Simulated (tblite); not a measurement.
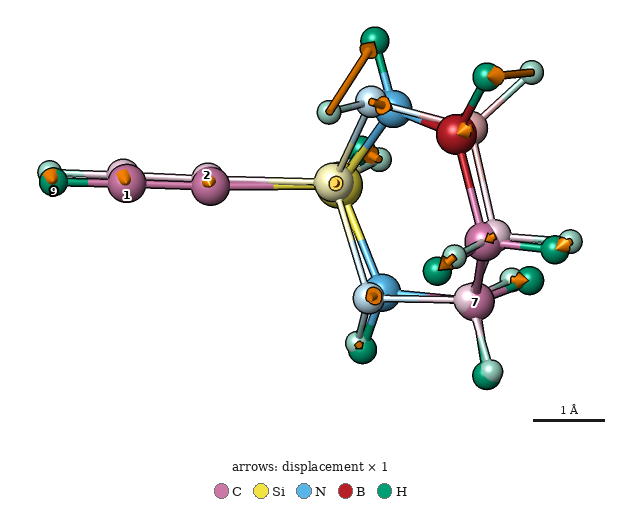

A relaxation of C4H9BN2Si. The starting structure is drawn faded, the final one solid; orange arrows show the displacements, at their true length. The two geometries are superimposed by the best rigid fit.

A ball-and-stick model, seen at a tilt.

All numbers below come from tblite 0.8.0, GFN2-xTB geometry optimisation, gas phase. 

### Atoms of which element are displaced furthest, and by how much?

Hydrogen: up to 1.77 Å, against 0.50 Å for nitrogen.

### What happened in the run?

After 119 geometry steps the energy has fallen by 1.383 eV. The atom that moves furthest after the best rigid fit is an H atom (1.77 Å). By element the largest moves are H 1.77 Å, N 0.50 Å, C 0.44 Å, B 0.31 Å, Si 0.26 Å. Some distances before and after: B–N 1.524 → 1.392 Å, N–Si 1.808 → 1.712 Å, C–Si 1.803 → 1.854 Å, N–Si 1.788 → 1.745 Å. Among the angles between lasting bonds that change: Si–N–B 107.8° → 125.9°, Si–N–H 106.7° → 119.1°, B–N–H 106.9° → 118.4°. Among other motions, torsion angles change about B–C by about 35°.

Run time: the GFN2-xTB geometry optimisation behind this (17 atoms in its input) took 1.5 s (wall time) on one thread of Arm Neoverse N1, with a peak memory of 0.18 GiB. The host was shared, so the time is rough.
